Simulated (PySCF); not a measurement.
# C$_{2}$H$_{7}$BO (SMILES [H]B([H])OCC): what the fields show

The calculation's input:

```
{"job": {"kind": "nmr", "xc": "PBE0", "basis": "pcSseg-1"}, "charge": 0, "multiplicity": 1}
B      0.888750     1.482481    -0.937035
H      1.995741     1.150165    -0.559501
H      0.711614     2.279243    -1.828716
O     -0.203065     0.965698    -0.360861
C     -0.153601     0.009358     0.680729
C     -0.709419    -1.314636     0.210611
H      0.885855    -0.099538     1.037337
H     -0.756195     0.404626     1.514745
H     -0.765476    -2.026489     1.047786
H     -1.721522    -1.182937    -0.200068
H     -0.074631    -1.753461    -0.574128
```

Run with:

```sh
OMP_NUM_THREADS=1 python probes_run.py task.json out
```

Geometry: PBE0-D3(BJ)/def2-SVP.

All numbers below come from PBE0/pcSseg-1, SCF density, gas phase, non-relativistic in PySCF.

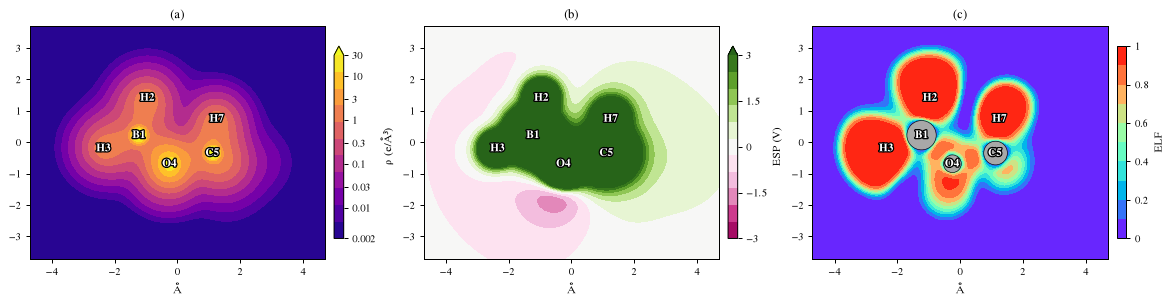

Figure 1. (a) total electron density; (b) electrostatic potential; (c) ELF on the plane of atoms H2, B1 and H3. Grey discs cover the atomic cores in the ELF map.

> What do the fields say about this system?

- The plane passes through B, H, O and C nuclei.
- B–O (1.34 Å): ρ at the midpoint is about 2.2 e/Å³; the ELF peaks at about 0.90 between the atoms; a polar covalent bond.
- C–O (1.41 Å): ρ is about 2 e/Å³ halfway, with its minimum of 1.7 e/Å³ about 0.5 Å from C; the ELF peaks at about 0.90 between the atoms (a shared but strongly polarised pair).
- C–H (1.10 Å): the density is about 2 e/Å³ at the midpoint; the ELF climbs to about 1 towards the hydrogen, as it does in any bond to H; an ordinary covalent bond to hydrogen.
- B–H (1.21 Å): the density is about 1.2 e/Å³ at the midpoint; the ELF climbs to about 1 towards the hydrogen: a covalent bond by its length.
- The ELF also peaks beside O4, away from the bonds: lone-pair regions.
- In this plane, outside the dense part of the molecule, the potential is most negative (−1.7 V) near O4.

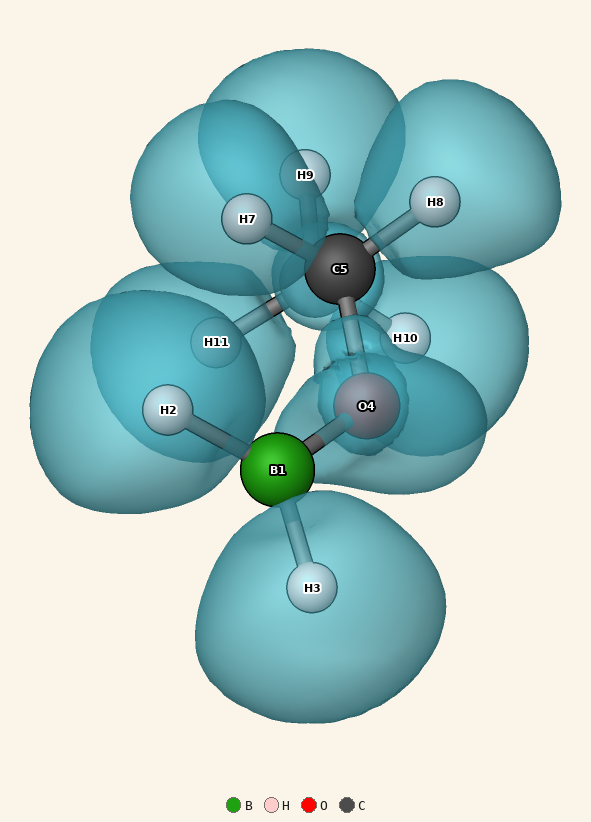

Figure 2. Isosurface of the ELF at 0.75 (cyan), seen at an oblique angle. Only the valence region is drawn (cores and ρ < 0.01 e/Å³ removed).

> What do the ELF domains correspond to?

The ELF exceeds this value in one region between bonded C–C atoms (shared pairs), seven regions around hydrogen nuclei and one region on O in which the atom's valence shell and bonds are merged.

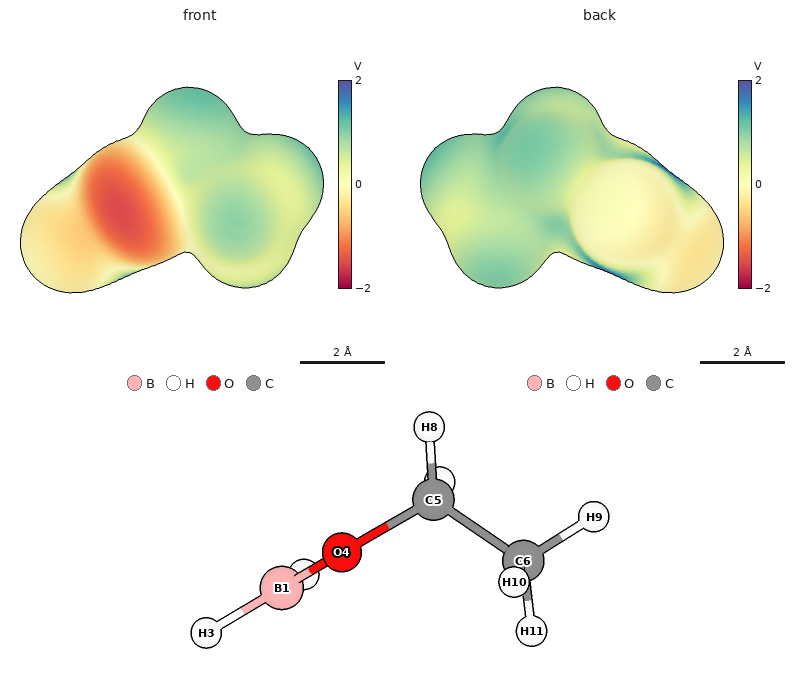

Figure 3. The molecular electrostatic potential painted on the density surface at 0.004 e/bohr³, seen from the front and from behind; the colour scale runs from red (negative) to blue (positive). The bare structure is drawn below in the same view.

> Where is the surface potential most negative and most positive?

The most negative region (about −1.5 V) lies over O4, the most positive (about +1.7 V) over B1. O4 is a likely acceptor of a hydrogen bond.

Run time: the PBE0/pcSseg-1 NMR shielding run behind this (11 atoms in its input) needed 7.9 s of wall time on one thread of Arm Neoverse V2, with a peak memory of 0.48 GiB. The host was shared with other jobs, which can slow a run.
